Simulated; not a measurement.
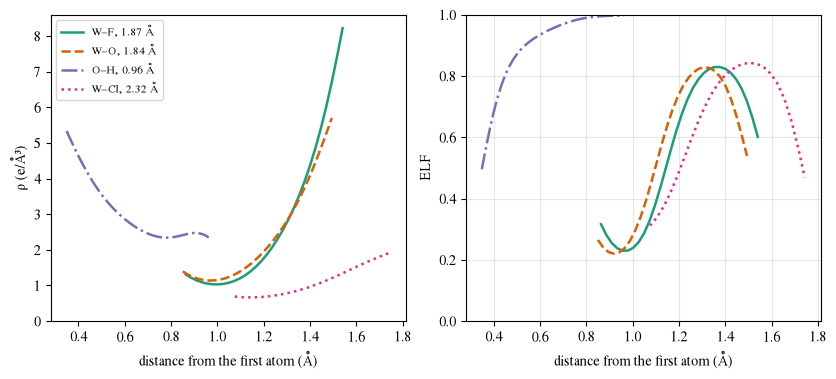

Figure 1: Cl2F2H2O2W (SMILES [OH][W]([OH])([F])([F])([Cl])[Cl]). Electron density and electron localisation function along straight lines between neighbouring atoms. The curves leave out the atomic cores.

Geometry: PBE0-D4/def2-SVP; core potentials replace the inner electrons of W.

The calculation used an electronic-structure code, isolated molecule in a Gaussian basis; Kohn-Sham density functional theory, functional PBE0.

```xyz
9

Cl   -1.6874    1.2387    1.0619
Cl    1.4009   -0.8175   -1.7288
F    -1.2150    0.4926   -1.7248
F     0.6413    1.7801   -0.6251
O    -0.9937   -1.4865   -0.0279
O     1.0169   -0.0852    1.1709
W    -0.1294    0.1209   -0.2520
H    -1.6672   -2.1032   -0.3318
H     1.7308    0.2754    1.7063
```

Compare the contacts.

Answer. W–F (1.87 Å): ρ is about 1.1 e/Å³ halfway; the ELF peaks at about 0.85 in the valence shell of F, 0.5 Å from its nucleus, and drops to about 0.25 between the two atoms.
W–O (1.84 Å): the density is about 1.2 e/Å³ at the midpoint; the ELF peaks at about 0.85 in the valence shell of O, 0.5 Å from its nucleus, and drops to about 0.20 between the two atoms.
O–H (0.96 Å): ρ at the midpoint is about 3.7 e/Å³; the ELF climbs to about 1 towards the hydrogen, as it does in any bond to H (a covalent bond by its length).
W–Cl (2.32 Å): ρ is about 0.67 e/Å³ halfway; the ELF peaks at about 0.85 in the valence shell of Cl, 0.8 Å from its nucleus, and is about 0.40 at the midpoint.

The run behind this (9 atoms in its input) took 12 s on 2 threads of Arm Neoverse V1. Launch command: `dft run input.yaml --threads 2 --pin off --max-ram 6090MiB --events-out events.jsonl --progress --plain --runs-dir runs`. The host was shared, so the time is rough. The program was a development build.
